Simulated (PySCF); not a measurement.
```xyz
14

O    -1.9703    1.4118   -0.1720
C    -0.8307    0.7628   -0.0879
C    -0.9296   -0.6823    0.0279
O    -2.1325   -1.1872    0.0381
C     0.2527   -1.4391    0.1236
C     1.4791   -0.8305    0.1060
C     1.5736    0.5813   -0.0083
Cl    3.1045    1.3029   -0.0295
C     0.4231    1.3573   -0.1010
H    -1.8751    2.3751   -0.2454
H    -2.1677   -2.1557    0.1198
H     0.1826   -2.5138    0.2129
H     2.3834   -1.4144    0.1779
H     0.5063    2.4312   -0.1844
```

Geometry: GFN2-xTB.

Level of theory: UKS B3LYP, pcH-1 on C Cl H O, non-relativistic, mean-field spin-orbit, GIAO in PySCF.

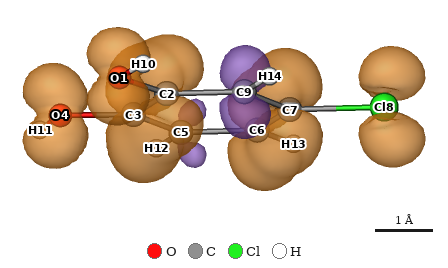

C$_{6}$H$_{5}$ClO$_{2}$ (SMILES OC1=C(O)[CH+][CH]C(Cl)=C1) (charge +1, doublet). Isosurfaces of the spin density at +0.02 (orange) and −0.02 e/Å³ (purple), seen from one side.

Where is the unpaired spin?

The unpaired spin (1 electron) lies mostly on C3 (about 0.2), O4 (about 0.2), C7 (about 0.1), C6 (about 0.1), C2 (about 0.1), Cl8 (about 0.1) and O1 (about 0.1), in electrons by Hirshfeld's partition.

The PySCF run behind this (14 atoms in its input) took 1.8 min (wall time) on one thread of Arm Neoverse V2, with a peak memory of 0.97 GiB. The host was shared with other jobs, which can slow a run.
